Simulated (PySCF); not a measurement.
**Atomic calculation for Cr⁻**

System: Cr⁻, configuration 1s2 2s2 2p6 3s2 3p6 3d5 4s2, multiplicity 6.
Method: unrestricted HF, aug-cc-pVTZ, non-relativistic, point nucleus (PySCF).

Input file:
```python
from pyscf import gto, scf, dft, mp, cc
import basis_set_exchange as bse
mol = gto.M(atom="Cr 0 0 0", charge=-1, spin=5, symmetry="D2h",
            basis=gto.basis.parse(bse.get_basis("aug-cc-pVTZ", elements=["Cr"], fmt="nwchem")))
mf = scf.UHF(mol)
mf.irrep_nelec = {'Ag': (6, 4), 'B1g': (1, 0), 'B2g': (1, 0), 'B3g': (1, 0), 'B1u': (2, 2), 'B2u': (2, 2), 'B3u': (2, 2)}
mf.kernel()
```

The script is an equivalent of what the driver set up; the driver started from orbitals of its own, so the log can be shorter than this script's would be, and it computed the properties (radii, ⟨L²⟩, response) afterwards. It held the occupations shell by shell, which the script's counts by irreducible representation don't always enforce.

The program's output (extracts):
```
damping factor = 0
level_shift factor = 0
DIIS = <class 'pyscf.scf.diis.CDIIS'>
diis_start_cycle = 1
diis_space = 10
diis_damp = 0
SCF conv_tol = 1e-09
SCF conv_tol_grad = None
number electrons alpha = 15  beta = 10
cycle= 1 E= -1043.34550525212  delta_E= -9.89e-11  |g|= 3.01e-06  |ddm|= 0.00013
converged SCF energy = -1043.34550525212  <S^2> = 9.1839763  2S+1 = 6.1429557
```

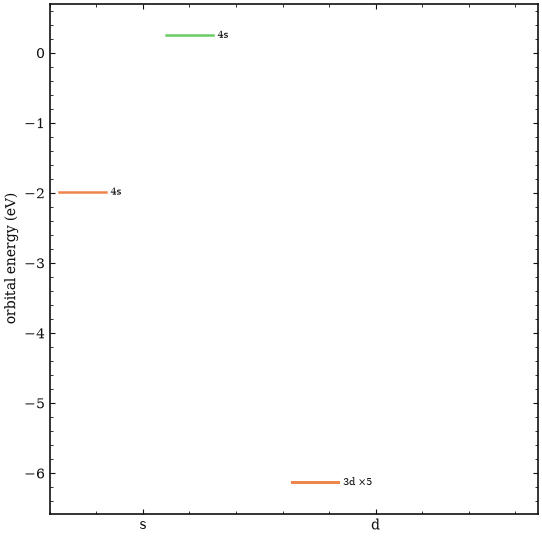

Orbital energies of the mean field, from the top down to −6.13 eV, by angular momentum, α spin at the left of each column and β at the right; ×n counts the orbitals under one label. The highest filled orbital is 4s β at 0.253 eV, the lowest empty one p β at 2.82 eV. A filled level above zero isn't a property of the atom (see the remarks).

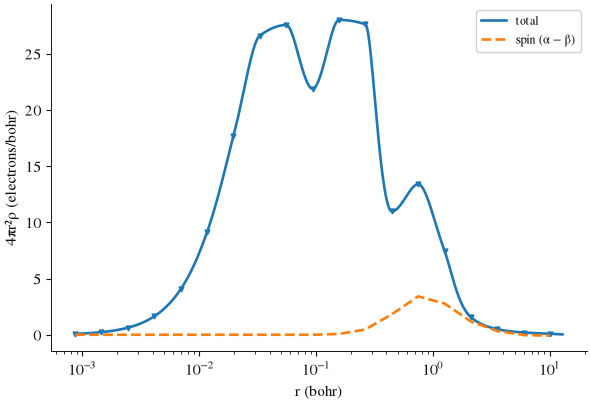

Spherically averaged radial density 4πr²ρ of the mean field and its spin part; markers are the stored points, which are sparse, and the line is a monotone interpolation between them. The largest stored value is 28.0 electrons/bohr at r = 0.16 bohr. Root-mean-square radii of the shells: 2p 0.288, 2s 0.319, 3s 0.980, 3p 1.06, 3d 1.59, 4s 6.56 bohr. That of 4s is set by the basis, since the level lies above zero.

Results in brief:

| quantity | value |
| --- | --- |
| outcome | converged; a filled orbital lies above zero |
| total energy | −1043.3455 hartree |
| kinetic energy | 1043.3186 hartree |
| −E/T (1 by the virial theorem at the basis-set limit) | 1.0000 |
| ⟨S²⟩ | 9.184 |
| SCF iterations | 1 |
| hardware | 1 CPU thread, shared host |
| CPU time | 9.4 s (integrals apart) |

Remarks:

The highest filled orbital (4s, 0.253 eV) lies above zero. Hartree–Fock in this basis doesn't bind the extra electron, and only the finite basis holds it.
